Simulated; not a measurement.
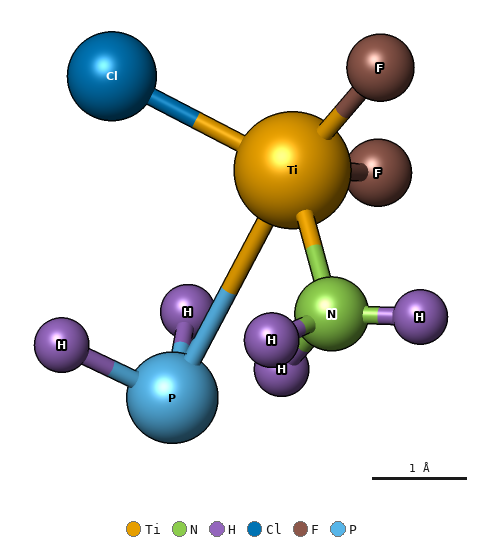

Figure 1. The structure as given in the input (ball-and-stick view, seen at a tilt). Sticks mark near contacts. Bond lengths as drawn: Cl–Ti 2.19 Å, F–Ti 1.72 to 1.73 Å, H–N 1.01 to 1.31 Å, H–P 1.41 Å, N–Ti 1.99 Å and P–Ti 2.97 Å.

## Molecular dynamics of TiPNH₅ClF₂ (part 1 of 4)

- system: TiPNH₅ClF₂
- method: RKS BHLYP-D4/def2-SVP

It belongs to a series of runs on one base structure; here: dynamics from the highest image of the converged band.

Input:
```yaml
crystal:
  periodic: [false, false, false]
  atoms:
    - { symbol: Ti, position_ang: [0.297473, 0.100007, 0.209048] }
    - { symbol: "N", position_ang: [-0.007578, 0.169858, 2.173699] }
    - { symbol: H, position_ang: [-0.934021, -0.107689, 2.482657] }
    - { symbol: H, position_ang: [0.688662, -0.188462, 2.815737] }
    - { symbol: Cl, position_ang: [2.204531, -0.462161, -0.705753] }
    - { symbol: F, position_ang: [-0.705936, 1.206997, -0.644209] }
    - { symbol: F, position_ang: [-0.617321, -1.360208, 0.025471] }
    - { symbol: P, position_ang: [1.587225, 2.545757, 1.305452] }
    - { symbol: H, position_ang: [2.788822, 1.825133, 1.12717] }
    - { symbol: H, position_ang: [1.330497, 2.758793, -0.066894] }
    - { symbol: H, position_ang: [0.483346, 1.365476, 1.931826] }
basis:
  gaussian: { orbitals: def2-SVP }
hamiltonian:
  xc: { name: BHLYP }
  dispersion: d4
md:
  timestep: 0.5
  n_steps: 200
  ensemble: nve
  temperature: 100.0
  initial_velocities: maxwell_boltzmann
  seed: 3376
```

Launched with:
```bash
dft run input.yaml --threads 4 --pin off --max-ram 5120MiB --backend cpu --events-out ev --progress --plain --runs-dir out
```

What the program printed:
```
Engine: dft, aarch64-unknown-linux-gnu
Functional definition: BHLYP
  parameter a = 0.5
  exchange = (1 - a)*b88_x + a*exact_x
  correlation = lyp_c
1462 factors; integrals over basis functions are off by at most 3.8e-4 eV
mean field evaluation 1: about -51906.3966 eV, gradient 7.0e1 eV
mean field evaluation 2: about -51756.5383 eV, gradient 3.1e2 eV
mean field evaluation 4: about -51916.1777 eV, gradient 1.5e1 eV
mean field evaluation 8: about -51916.8453 eV, gradient 9.2e-1 eV
mean field evaluation 16: about -51916.8479 eV, gradient 3.8e-4 eV
mean field -51916.84792561 eV, -1907.9089707626 hartree, gradient 5.9e-5 eV, S^2 0.000000; 0 other end points of the search recorded, 0 dependent functions left out
the calculation of the forces begins
reference -51916.84817081 eV, -1907.9089797738 hartree; 42, 42 occupied and 92, 92 virtual orbitals, 1462 factors
md step     0: t =     0.00 fs  T =   100.0 K  F+E_penalty+E_count = -51917.28058879 eV  E_kin = 0.116334 eV  conserved = -51917.16425479 eV  (35 SCF iters)
these checks for a lower state are left out or cut short: starts, cluster_reference, orbital_swaps, neighbouring_geometries, increment
1462 factors; integrals over basis functions are off by at most 3.9e-4 eV
mean field -51916.84696346 eV, -1907.9089354045 hartree, gradient 2.6e-5 eV, S^2 0.000000; 0 other end points of the search recorded, 0 dependent functions left out
the calculation of the forces begins
reference -51916.84720871 eV, -1907.9089444173 hartree; 42, 42 occupied and 92, 92 virtual orbitals, 1462 factors
md step     1: t =     0.50 fs  T =    98.7 K  F+E_penalty+E_count = -51917.27903346 eV  E_kin = 0.114805 eV  conserved = -51917.16422816 eV  (33 SCF iters, 3 dispersion substeps)
[... from here on the SCF iterations and repeated set-up lines of each step are left out, up to the last step ...]
md step     2: t =     1.00 fs  T =    94.9 K  F+E_penalty+E_count = -51917.27458230 eV  E_kin = 0.110426 eV  conserved = -51917.16415648 eV  (33 SCF iters, 3 dispersion substeps)
md step     3: t =     1.50 fs  T =    89.7 K  F+E_penalty+E_count = -51917.26836168 eV  E_kin = 0.104296 eV  conserved = -51917.16406543 eV  (33 SCF iters, 3 dispersion substeps)
md step     4: t =     2.00 fs  T =    84.1 K  F+E_penalty+E_count = -51917.26180827 eV  E_kin = 0.097824 eV  conserved = -51917.16398462 eV  (33 SCF iters, 3 dispersion substeps)
md step     5: t =     2.50 fs  T =    79.3 K  F+E_penalty+E_count = -51917.25620265 eV  E_kin = 0.092265 eV  conserved = -51917.16393796 eV  (33 SCF iters, 3 dispersion substeps)
md step     6: t =     3.00 fs  T =    75.9 K  F+E_penalty+E_count = -51917.25229139 eV  E_kin = 0.088355 eV  conserved = -51917.16393655 eV  (33 SCF iters, 3 dispersion substeps)
md step     7: t =     3.50 fs  T =    74.0 K  F+E_penalty+E_count = -51917.25011011 eV  E_kin = 0.086134 eV  conserved = -51917.16397610 eV  (33 SCF iters, 3 dispersion substeps)
md step     8: t =     4.00 fs  T =    73.1 K  F+E_penalty+E_count = -51917.24905644 eV  E_kin = 0.085019 eV  conserved = -51917.16403751 eV  (33 SCF iters, 3 dispersion substeps)
md step     9: t =     4.50 fs  T =    72.3 K  F+E_penalty+E_count = -51917.24819118 eV  E_kin = 0.084098 eV  conserved = -51917.16409328 eV  (33 SCF iters, 3 dispersion substeps)
md step    10: t =     5.00 fs  T =    71.0 K  F+E_penalty+E_count = -51917.24666361 eV  E_kin = 0.082545 eV  conserved = -51917.16411842 eV  (33 SCF iters, 3 dispersion substeps)
md step    11: t =     5.50 fs  T =    68.8 K  F+E_penalty+E_count = -51917.24409320 eV  E_kin = 0.079990 eV  conserved = -51917.16410294 eV  (33 SCF iters, 3 dispersion substeps)
md step    12: t =     6.00 fs  T =    65.9 K  F+E_penalty+E_count = -51917.24072676 eV  E_kin = 0.076671 eV  conserved = -51917.16405557 eV  (33 SCF iters, 3 dispersion substeps)
md step    13: t =     6.50 fs  T =    63.0 K  F+E_penalty+E_count = -51917.23728844 eV  E_kin = 0.073286 eV  conserved = -51917.16400258 eV  (33 SCF iters, 3 dispersion substeps)
md step    14: t =     7.00 fs  T =    60.7 K  F+E_penalty+E_count = -51917.23458245 eV  E_kin = 0.070611 eV  conserved = -51917.16397118 eV  (33 SCF iters, 3 dispersion substeps)
md step    15: t =     7.50 fs  T =    59.4 K  F+E_penalty+E_count = -51917.23308105 eV  E_kin = 0.069108 eV  conserved = -51917.16397331 eV  (33 SCF iters, 3 dispersion substeps)
md step    16: t =     8.00 fs  T =    59.1 K  F+E_penalty+E_count = -51917.23274516 eV  E_kin = 0.068747 eV  conserved = -51917.16399854 eV  (32 SCF iters, 3 dispersion substeps)
md step    17: t =     8.50 fs  T =    59.5 K  F+E_penalty+E_count = -51917.23318368 eV  E_kin = 0.069162 eV  conserved = -51917.16402171 eV  (33 SCF iters, 3 dispersion substeps)
md step    18: t =     9.00 fs  T =    60.2 K  F+E_penalty+E_count = -51917.23403992 eV  E_kin = 0.070022 eV  conserved = -51917.16401806 eV  (34 SCF iters, 3 dispersion substeps)
md step    19: t =     9.50 fs  T =    61.4 K  F+E_penalty+E_count = -51917.23536840 eV  E_kin = 0.071390 eV  conserved = -51917.16397794 eV  (34 SCF iters, 3 dispersion substeps)
md step    20: t =    10.00 fs  T =    63.5 K  F+E_penalty+E_count = -51917.23779360 eV  E_kin = 0.073884 eV  conserved = -51917.16390942 eV  (33 SCF iters, 3 dispersion substeps)
md step    21: t =    10.50 fs  T =    67.5 K  F+E_penalty+E_count = -51917.24239392 eV  E_kin = 0.078560 eV  conserved = -51917.16383342 eV  (35 SCF iters, 3 dispersion substeps)
md step    22: t =    11.00 fs  T =    74.5 K  F+E_penalty+E_count = -51917.25038543 eV  E_kin = 0.086612 eV  conserved = -51917.16377318 eV  (32 SCF iters, 3 dispersion substeps)
md step    23: t =    11.50 fs  T =    85.1 K  F+E_penalty+E_count = -51917.26275270 eV  E_kin = 0.099004 eV  conserved = -51917.16374829 eV  (33 SCF iters, 3 dispersion substeps)
md step    24: t =    12.00 fs  T =    99.9 K  F+E_penalty+E_count = -51917.27995127 eV  E_kin = 0.116183 eV  conserved = -51917.16376849 eV  (32 SCF iters, 3 dispersion substeps)
md step    25: t =    12.50 fs  T =   118.6 K  F+E_penalty+E_count = -51917.30176630 eV  E_kin = 0.137933 eV  conserved = -51917.16383313 eV  (41 SCF iters, 3 dispersion substeps)
md step    26: t =    13.00 fs  T =   140.5 K  F+E_penalty+E_count = -51917.32734035 eV  E_kin = 0.163406 eV  conserved = -51917.16393407 eV  (41 SCF iters, 3 dispersion substeps)
md step    27: t =    13.50 fs  T =   164.4 K  F+E_penalty+E_count = -51917.35532566 eV  E_kin = 0.191264 eV  conserved = -51917.16406136 eV  (41 SCF iters, 3 dispersion substeps)
md step    28: t =    14.00 fs  T =   189.0 K  F+E_penalty+E_count = -51917.38406992 eV  E_kin = 0.219860 eV  conserved = -51917.16421037 eV  (40 SCF iters, 3 dispersion substeps)
md step    29: t =    14.50 fs  T =   212.6 K  F+E_penalty+E_count = -51917.41172675 eV  E_kin = 0.247344 eV  conserved = -51917.16438312 eV  (40 SCF iters, 3 dispersion substeps)
md step    30: t =    15.00 fs  T =   233.5 K  F+E_penalty+E_count = -51917.43624673 eV  E_kin = 0.271661 eV  conserved = -51917.16458598 eV  (40 SCF iters, 3 dispersion substeps)
md step    31: t =    15.50 fs  T =   249.7 K  F+E_penalty+E_count = -51917.45532324 eV  E_kin = 0.290516 eV  conserved = -51917.16480757 eV  (40 SCF iters, 3 dispersion substeps)
md step    32: t =    16.00 fs  T =   259.2 K  F+E_penalty+E_count = -51917.46657849 eV  E_kin = 0.301583 eV  conserved = -51917.16499569 eV  (40 SCF iters, 3 dispersion substeps)
md step    33: t =    16.50 fs  T =   260.7 K  F+E_penalty+E_count = -51917.46833288 eV  E_kin = 0.303282 eV  conserved = -51917.16505055 eV  (40 SCF iters, 3 dispersion substeps)
md step    34: t =    17.00 fs  T =   254.6 K  F+E_penalty+E_count = -51917.46103575 eV  E_kin = 0.296175 eV  conserved = -51917.16486072 eV  (40 SCF iters, 3 dispersion substeps)
md step    35: t =    17.50 fs  T =   244.4 K  F+E_penalty+E_count = -51917.44876854 eV  E_kin = 0.284375 eV  conserved = -51917.16439344 eV  (41 SCF iters, 3 dispersion substeps)
md step    36: t =    18.00 fs  T =   237.0 K  F+E_penalty+E_count = -51917.43952765 eV  E_kin = 0.275747 eV  conserved = -51917.16378037 eV  (41 SCF iters, 3 dispersion substeps)
md step    37: t =    18.50 fs  T =   240.5 K  F+E_penalty+E_count = -51917.44312308 eV  E_kin = 0.279822 eV  conserved = -51917.16330142 eV  (40 SCF iters, 3 dispersion substeps)
md step    38: t =    19.00 fs  T =   261.1 K  F+E_penalty+E_count = -51917.46700038 eV  E_kin = 0.303771 eV  conserved = -51917.16322970 eV  (32 SCF iters, 3 dispersion substeps)
md step    39: t =    19.50 fs  T =   299.7 K  F+E_penalty+E_count = -51917.51225747 eV  E_kin = 0.348620 eV  conserved = -51917.16363713 eV  (32 SCF iters, 3 dispersion substeps)
md step    40: t =    20.00 fs  T =   350.9 K  F+E_penalty+E_count = -51917.57260909 eV  E_kin = 0.408269 eV  conserved = -51917.16433961 eV  (35 SCF iters, 3 dispersion substeps)
md step    41: t =    20.50 fs  T =   405.8 K  F+E_penalty+E_count = -51917.63707672 eV  E_kin = 0.472044 eV  conserved = -51917.16503308 eV  (41 SCF iters, 3 dispersion substeps)
md step    42: t =    21.00 fs  T =   454.7 K  F+E_penalty+E_count = -51917.69450191 eV  E_kin = 0.529018 eV  conserved = -51917.16548425 eV  (40 SCF iters, 3 dispersion substeps)
md step    43: t =    21.50 fs  T =   491.3 K  F+E_penalty+E_count = -51917.73714776 eV  E_kin = 0.571527 eV  conserved = -51917.16562108 eV  (40 SCF iters, 3 dispersion substeps)
md step    44: t =    22.00 fs  T =   512.7 K  F+E_penalty+E_count = -51917.76199305 eV  E_kin = 0.596494 eV  conserved = -51917.16549928 eV  (40 SCF iters, 3 dispersion substeps)
md step    45: t =    22.50 fs  T =   519.9 K  F+E_penalty+E_count = -51917.77009087 eV  E_kin = 0.604870 eV  conserved = -51917.16522103 eV  (40 SCF iters, 3 dispersion substeps)
md step    46: t =    23.00 fs  T =   516.0 K  F+E_penalty+E_count = -51917.76513082 eV  E_kin = 0.600256 eV  conserved = -51917.16487477 eV  (39 SCF iters, 3 dispersion substeps)
md step    47: t =    23.50 fs  T =   505.1 K  F+E_penalty+E_count = -51917.75210010 eV  E_kin = 0.587582 eV  conserved = -51917.16451844 eV  (39 SCF iters, 3 dispersion substeps)
md step    48: t =    24.00 fs  T =   491.8 K  F+E_penalty+E_count = -51917.73634288 eV  E_kin = 0.572154 eV  conserved = -51917.16418876 eV  (39 SCF iters, 3 dispersion substeps)
md step    49: t =    24.50 fs  T =   480.5 K  F+E_penalty+E_count = -51917.72291869 eV  E_kin = 0.559004 eV  conserved = -51917.16391494 eV  (40 SCF iters, 3 dispersion substeps)
md step    50: t =    25.00 fs  T =   474.8 K  F+E_penalty+E_count = -51917.71608191 eV  E_kin = 0.552359 eV  conserved = -51917.16372319 eV  (40 SCF iters, 3 dispersion substeps)
md step    51: t =    25.50 fs  T =   477.2 K  F+E_penalty+E_count = -51917.71883408 eV  E_kin = 0.555203 eV  conserved = -51917.16363128 eV  (39 SCF iters, 3 dispersion substeps)
md step    52: t =    26.00 fs  T =   489.1 K  F+E_penalty+E_count = -51917.73263784 eV  E_kin = 0.568998 eV  conserved = -51917.16363971 eV  (39 SCF iters, 3 dispersion substeps)
md step    53: t =    26.50 fs  T =   510.3 K  F+E_penalty+E_count = -51917.75739426 eV  E_kin = 0.593658 eV  conserved = -51917.16373622 eV  (39 SCF iters, 3 dispersion substeps)
md step    54: t =    27.00 fs  T =   539.6 K  F+E_penalty+E_count = -51917.79164196 eV  E_kin = 0.627736 eV  conserved = -51917.16390629 eV  (38 SCF iters, 3 dispersion substeps)
md step    55: t =    27.50 fs  T =   574.8 K  F+E_penalty+E_count = -51917.83281289 eV  E_kin = 0.668671 eV  conserved = -51917.16414200 eV  (39 SCF iters, 3 dispersion substeps)
md step    56: t =    28.00 fs  T =   612.8 K  F+E_penalty+E_count = -51917.87738266 eV  E_kin = 0.712937 eV  conserved = -51917.16444524 eV  (38 SCF iters, 3 dispersion substeps)
md step    57: t =    28.50 fs  T =   649.9 K  F+E_penalty+E_count = -51917.92089047 eV  E_kin = 0.756075 eV  conserved = -51917.16481554 eV  (38 SCF iters, 3 dispersion substeps)
md step    58: t =    29.00 fs  T =   681.5 K  F+E_penalty+E_count = -51917.95802014 eV  E_kin = 0.792796 eV  conserved = -51917.16522370 eV  (34 SCF iters, 3 dispersion substeps)
md step    59: t =    29.50 fs  T =   702.7 K  F+E_penalty+E_count = -51917.98310279 eV  E_kin = 0.817514 eV  conserved = -51917.16558843 eV  (38 SCF iters, 3 dispersion substeps)
md step    60: t =    30.00 fs  T =   709.7 K  F+E_penalty+E_count = -51917.99138038 eV  E_kin = 0.825608 eV  conserved = -51917.16577217 eV  (38 SCF iters, 3 dispersion substeps)
md step    61: t =    30.50 fs  T =   701.0 K  F+E_penalty+E_count = -51917.98106250 eV  E_kin = 0.815445 eV  conserved = -51917.16561723 eV  (39 SCF iters, 3 dispersion substeps)
md step    62: t =    31.00 fs  T =   679.5 K  F+E_penalty+E_count = -51917.95556018 eV  E_kin = 0.790516 eV  conserved = -51917.16504399 eV  (38 SCF iters, 3 dispersion substeps)
md step    63: t =    31.50 fs  T =   653.5 K  F+E_penalty+E_count = -51917.92444601 eV  E_kin = 0.760278 eV  conserved = -51917.16416766 eV  (39 SCF iters, 3 dispersion substeps)
md step    64: t =    32.00 fs  T =   634.5 K  F+E_penalty+E_count = -51917.90147895 eV  E_kin = 0.738144 eV  conserved = -51917.16333503 eV  (39 SCF iters, 3 dispersion substeps)
md step    65: t =    32.50 fs  T =   633.0 K  F+E_penalty+E_count = -51917.89935893 eV  E_kin = 0.736394 eV  conserved = -51917.16296457 eV  (39 SCF iters, 3 dispersion substeps)
md step    66: t =    33.00 fs  T =   653.6 K  F+E_penalty+E_count = -51917.92359942 eV  E_kin = 0.760335 eV  conserved = -51917.16326460 eV  (39 SCF iters, 3 dispersion substeps)
md step    67: t =    33.50 fs  T =   692.4 K  F+E_penalty+E_count = -51917.96953337 eV  E_kin = 0.805460 eV  conserved = -51917.16407353 eV  (39 SCF iters, 3 dispersion substeps)
md step    68: t =    34.00 fs  T =   739.0 K  F+E_penalty+E_count = -51918.02466664 eV  E_kin = 0.859678 eV  conserved = -51917.16498823 eV  (39 SCF iters, 3 dispersion substeps)
md step    69: t =    34.50 fs  T =   781.3 K  F+E_penalty+E_count = -51918.07459510 eV  E_kin = 0.908952 eV  conserved = -51917.16564325 eV  (39 SCF iters, 3 dispersion substeps)
md step    70: t =    35.00 fs  T =   810.3 K  F+E_penalty+E_count = -51918.10854219 eV  E_kin = 0.942657 eV  conserved = -51917.16588505 eV  (38 SCF iters, 3 dispersion substeps)
md step    71: t =    35.50 fs  T =   821.9 K  F+E_penalty+E_count = -51918.12191432 eV  E_kin = 0.956158 eV  conserved = -51917.16575670 eV  (38 SCF iters, 3 dispersion substeps)
md step    72: t =    36.00 fs  T =   817.1 K  F+E_penalty+E_count = -51918.11591222 eV  E_kin = 0.950521 eV  conserved = -51917.16539149 eV  (38 SCF iters, 3 dispersion substeps)
md step    73: t =    36.50 fs  T =   800.1 K  F+E_penalty+E_count = -51918.09565640 eV  E_kin = 0.930733 eV  conserved = -51917.16492388 eV  (38 SCF iters, 3 dispersion substeps)
md step    74: t =    37.00 fs  T =   776.8 K  F+E_penalty+E_count = -51918.06815140 eV  E_kin = 0.903698 eV  conserved = -51917.16445355 eV  (38 SCF iters, 3 dispersion substeps)
md step    75: t =    37.50 fs  T =   753.6 K  F+E_penalty+E_count = -51918.04069009 eV  E_kin = 0.876647 eV  conserved = -51917.16404347 eV  (39 SCF iters, 3 dispersion substeps)
md step    76: t =    38.00 fs  T =   735.8 K  F+E_penalty+E_count = -51918.01977215 eV  E_kin = 0.856041 eV  conserved = -51917.16373150 eV  (35 SCF iters, 3 dispersion substeps)
md step    77: t =    38.50 fs  T =   728.0 K  F+E_penalty+E_count = -51918.01041513 eV  E_kin = 0.846876 eV  conserved = -51917.16353915 eV  (39 SCF iters, 3 dispersion substeps)
md step    78: t =    39.00 fs  T =   732.6 K  F+E_penalty+E_count = -51918.01574634 eV  E_kin = 0.852272 eV  conserved = -51917.16347441 eV  (39 SCF iters, 3 dispersion substeps)
md step    79: t =    39.50 fs  T =   750.7 K  F+E_penalty+E_count = -51918.03682032 eV  E_kin = 0.873286 eV  conserved = -51917.16353403 eV  (39 SCF iters, 3 dispersion substeps)
md step    80: t =    40.00 fs  T =   781.3 K  F+E_penalty+E_count = -51918.07263781 eV  E_kin = 0.908931 eV  conserved = -51917.16370634 eV  (39 SCF iters, 3 dispersion substeps)
md step    81: t =    40.50 fs  T =   822.1 K  F+E_penalty+E_count = -51918.12034096 eV  E_kin = 0.956370 eV  conserved = -51917.16397074 eV  (39 SCF iters, 3 dispersion substeps)
md step    82: t =    41.00 fs  T =   869.3 K  F+E_penalty+E_count = -51918.17555613 eV  E_kin = 1.011253 eV  conserved = -51917.16430330 eV  (39 SCF iters, 3 dispersion substeps)
md step    83: t =    41.50 fs  T =   918.2 K  F+E_penalty+E_count = -51918.23282001 eV  E_kin = 1.068142 eV  conserved = -51917.16467784 eV  (39 SCF iters, 3 dispersion substeps)
md step    84: t =    42.00 fs  T =   963.6 K  F+E_penalty+E_count = -51918.28604964 eV  E_kin = 1.120983 eV  conserved = -51917.16506658 eV  (39 SCF iters, 3 dispersion substeps)
md step    85: t =    42.50 fs  T =  1000.3 K  F+E_penalty+E_count = -51918.32906847 eV  E_kin = 1.163640 eV  conserved = -51917.16542891 eV  (39 SCF iters, 3 dispersion substeps)
md step    86: t =    43.00 fs  T =  1023.5 K  F+E_penalty+E_count = -51918.35633159 eV  E_kin = 1.190636 eV  conserved = -51917.16569578 eV  (38 SCF iters, 3 dispersion substeps)
md step    87: t =    43.50 fs  T =  1030.0 K  F+E_penalty+E_count = -51918.36404998 eV  E_kin = 1.198286 eV  conserved = -51917.16576411 eV  (38 SCF iters, 3 dispersion substeps)
md step    88: t =    44.00 fs  T =  1019.7 K  F+E_penalty+E_count = -51918.35175342 eV  E_kin = 1.186229 eV  conserved = -51917.16552460 eV  (39 SCF iters, 3 dispersion substeps)
md step    89: t =    44.50 fs  T =   996.2 K  F+E_penalty+E_count = -51918.32382158 eV  E_kin = 1.158882 eV  conserved = -51917.16493927 eV  (38 SCF iters, 3 dispersion substeps)
md step    90: t =    45.00 fs  T =   967.6 K  F+E_penalty+E_count = -51918.28983669 eV  E_kin = 1.125703 eV  conserved = -51917.16413344 eV  (38 SCF iters, 3 dispersion substeps)
md step    91: t =    45.50 fs  T =   944.8 K  F+E_penalty+E_count = -51918.26250529 eV  E_kin = 1.099097 eV  conserved = -51917.16340806 eV  (38 SCF iters, 3 dispersion substeps)
md step    92: t =    46.00 fs  T =   936.9 K  F+E_penalty+E_count = -51918.25309300 eV  E_kin = 1.089991 eV  conserved = -51917.16310197 eV  (38 SCF iters, 3 dispersion substeps)
md step    93: t =    46.50 fs  T =   948.2 K  F+E_penalty+E_count = -51918.26643150 eV  E_kin = 1.103062 eV  conserved = -51917.16336909 eV  (38 SCF iters, 3 dispersion substeps)
md step    94: t =    47.00 fs  T =   975.3 K  F+E_penalty+E_count = -51918.29866284 eV  E_kin = 1.134600 eV  conserved = -51917.16406323 eV  (39 SCF iters, 3 dispersion substeps)
md step    95: t =    47.50 fs  T =  1009.6 K  F+E_penalty+E_count = -51918.33931721 eV  E_kin = 1.174468 eV  conserved = -51917.16484911 eV  (34 SCF iters, 3 dispersion substeps)
md step    96: t =    48.00 fs  T =  1040.8 K  F+E_penalty+E_count = -51918.37620879 eV  E_kin = 1.210787 eV  conserved = -51917.16542227 eV  (39 SCF iters, 3 dispersion substeps)
md step    97: t =    48.50 fs  T =  1061.1 K  F+E_penalty+E_count = -51918.40002241 eV  E_kin = 1.234372 eV  conserved = -51917.16565001 eV  (39 SCF iters, 3 dispersion substeps)
md step    98: t =    49.00 fs  T =  1066.7 K  F+E_penalty+E_count = -51918.40648620 eV  E_kin = 1.240920 eV  conserved = -51917.16556581 eV  (41 SCF iters, 3 dispersion substeps)
```

Cost: the BHLYP-D4/def2-SVP dynamics run behind this (11 atoms in its input) took 9.7 min (wall time) on 4 threads of Arm Neoverse V2, with a peak memory of 0.4 GiB. The host was shared with other jobs. The program was a development build.
